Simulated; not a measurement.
# Work function of three layers of 1T-TaSe₂

Three layers of 1T-TaSe₂ between vacuum on both sides (r²SCAN-D4, 24 × 24 k-points in the plane). The curve is the electrostatic potential energy of an electron, averaged over planes parallel to the surface; zero is the Fermi level.

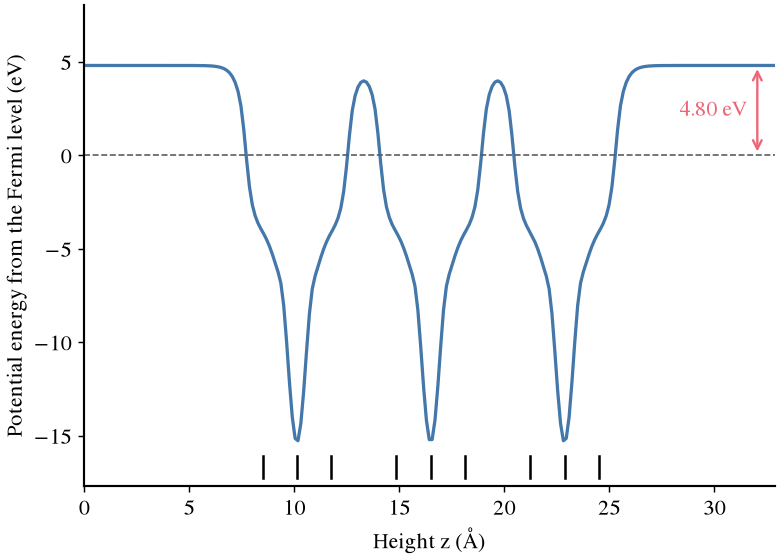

Away from the layers the potential is flat, and its height above the Fermi level is the work function: 4.80 eV on both faces. The ticks at the foot mark the nine atomic layers, 16.0 Å from the first to the last. Near the atoms the curve depends on how their cores are smoothed; only its flat parts count here.

Values given without a source come from calculations.

Cost of the run (SCF and DOS, r2SCAN-D4, TaSe2, 9 atoms, k-mesh 24×24×1, cutoff 500 eV): 3.1 min of wall time on 4 threads of Arm Neoverse V1, shared host.
